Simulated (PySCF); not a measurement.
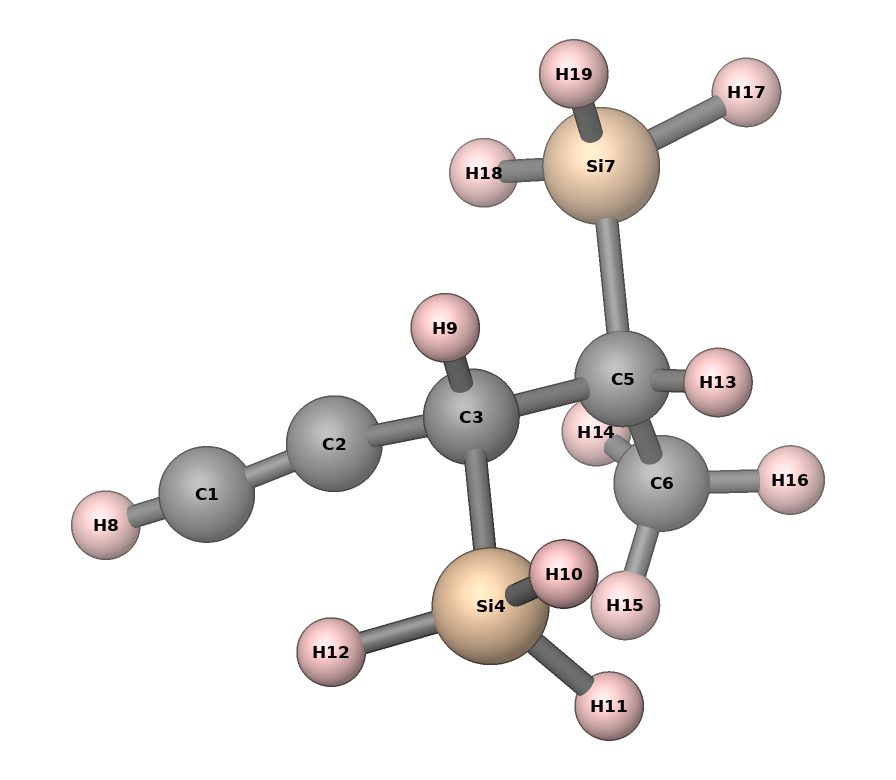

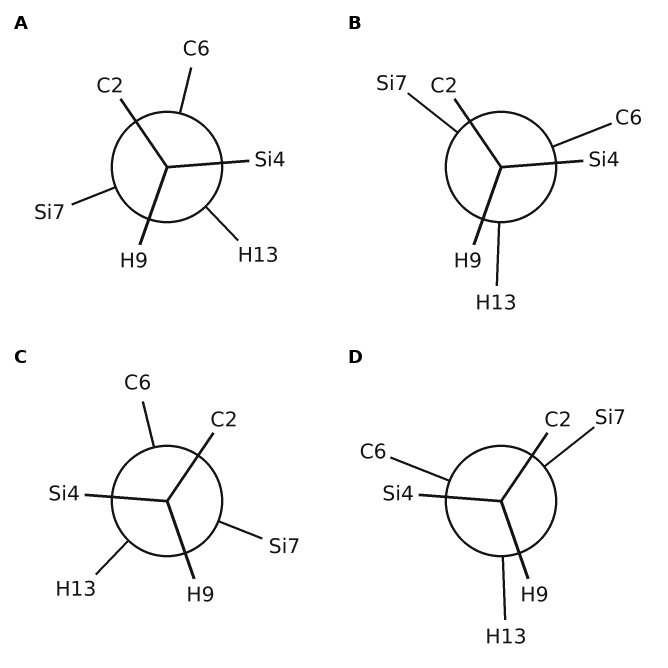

Depth is shown by fading: the farther an atom, the more it takes the colour of the background. Bonds that would overlap in a projection are set slightly apart. Geometry: a frame of a GFN2-xTB molecular-dynamics simulation, not a minimum.

**Which Newman projection shows the view along C3–C5, with C3 in front?**

C. The torsion angle Si4–C3–C5–Si7 is −163°, antiperiplanar (anti).

Time and hardware: the PBE0/pcSseg-1 NMR shielding run behind this (19 atoms in its input) took 27 s of wall time on one thread of Arm Neoverse V1, with a peak memory of 0.89 GiB. The host was shared with other jobs.
